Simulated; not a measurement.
## Electronic structure of BFH2···NH2 (doublet) in real space

Input file:

```
crystal:
  periodic: [false, false, false]
  atoms:
    - { symbol: B, position_ang: [0.0, 0.0, 0.0] }
    - { symbol: F, position_ang: [0.0, 0.0, 1.57] }
    - { symbol: H, position_ang: [1.0305, 0.0, -0.595] }
    - { symbol: H, position_ang: [-1.0305, 0.0, -0.595] }
    - { symbol: "N", position_ang: [0.0, 0.0, 3.15] }
    - { symbol: H, position_ang: [-0.496, -0.7725, 3.68] }
    - { symbol: H, position_ang: [0.496, 0.7725, 3.68] }
magnetization:
  spin_polarized: true
  initial_magnetization: 1
basis:
  gaussian: { orbitals: cc-pVDZ }
hamiltonian:
  xc: revpbe
  dispersion: d4
relax:
  f_tol: 0.15
  max_steps: 25
  restrain:
    - { distance: [1, 4], at: 2.48, k: 30.0 }
    - { distance: [0, 1], at: 1.32, k: 30.0 }
output:
  orbitals: {}
```

Launched as:

```sh
dft run input.yaml --threads 1 --pin off --max-ram 2048MiB --backend cpu --events-out ev --progress --plain --runs-dir out
```

The fields are those of the run's last geometry, not of the input's.

Not at a stationary point (largest force 0.5 eV/Å).

These are results of an electronic-structure code, UKS revPBE-D4/cc-pVDZ, not measurements.

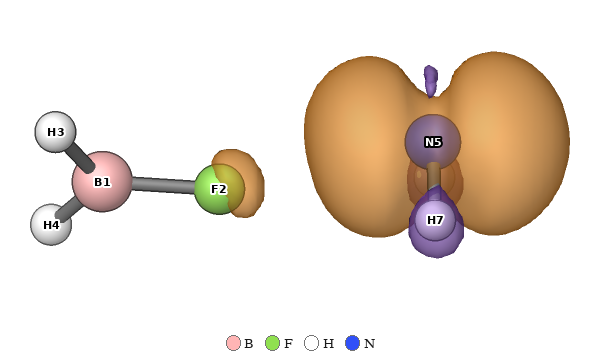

Figure 1. Isosurfaces of the spin density (α minus β) at +0.015 (orange) and −0.015 e/Å³ (purple), seen from one side.

Question: Which atoms carry the spin?

Answer: The unpaired spin (1 electron) lies mostly on N5 (about 0.9), in electrons by Hirshfeld's partition.

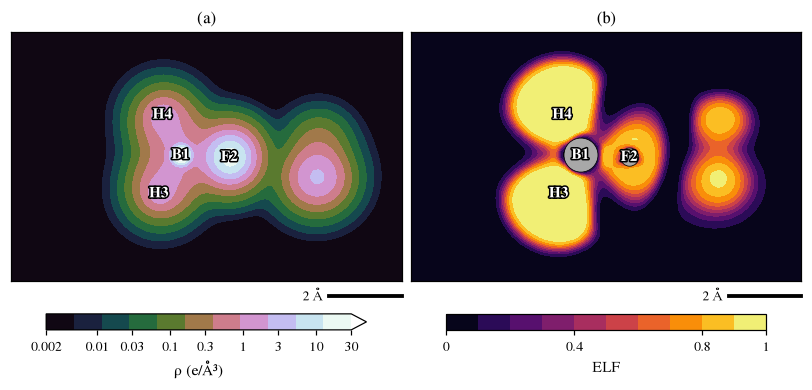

Figure 2. (a) total electron density; (b) electron localisation function on the plane of atoms F2, B1 and H4. Grey discs cover the atomic cores in the ELF map.

Question: Describe what can be read from this map.

Answer:
- The section cuts through B, F and H sites.
- B–F (1.34 Å): ρ at the midpoint is about 2 e/Å³; the ELF peaks at about 0.85 between the atoms (a polar covalent bond).
- B–H (1.22 Å): ρ is about 1.2 e/Å³ halfway; the ELF climbs to about 1 towards the hydrogen, as it does in any bond to H; an ordinary covalent bond to hydrogen.
- The ELF also peaks beside F2, away from the bonds: non-bonding electrons, paired or unpaired.

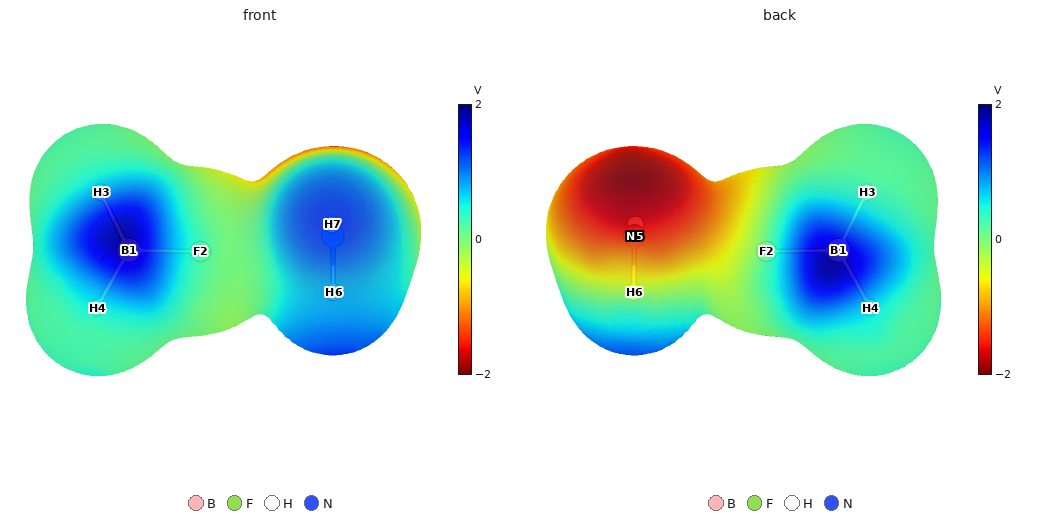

Figure 3. The molecular electrostatic potential painted on the density surface at 0.002 e/bohr³, seen from the front and from behind; the colour scale runs from red (negative) to blue (positive).

Question: Which sites attract a positive test charge, and which a negative one?

Answer: A positive charge is drawn to the negative regions and a negative charge to the positive ones. The most negative region (about −1.9 V, or −44 kcal/mol for a unit charge) lies over N5, the most positive (about +1.8 V, or +42 kcal/mol for a unit charge) over B1. N5 is a likely acceptor of a hydrogen bond.

The revPBE-D4/cc-pVDZ relaxation behind this (7 atoms in its input) took 27 s (wall time) on one thread of Arm Neoverse V2, with a peak memory of 0.15 GiB. The host was shared, and the program was a development build.
